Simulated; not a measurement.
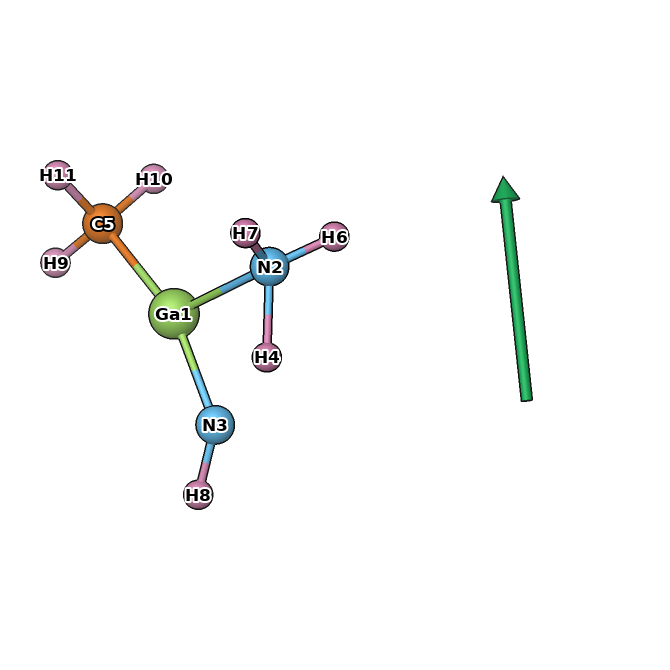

The arrow beside the molecule shows the direction of the dipole moment, from the negative to the positive end (its length means nothing). Computed geometry: PBE0-D4/def2-TZVP saddle-point search. Level of theory: RKS PBE0-D4/def2-TZVP.

> Estimate the dipole moment.

2.81 D; it points from the side of H8 to the side of H10, H11 (the outermost atoms at the two ends).

A run of the PBE0-D4/def2-TZVP vibrational analysis behind this (11 atoms in its input) needed 2.1 min of wall time on 4 threads of Arm Neoverse V2. The host was shared, and the program was a development build.
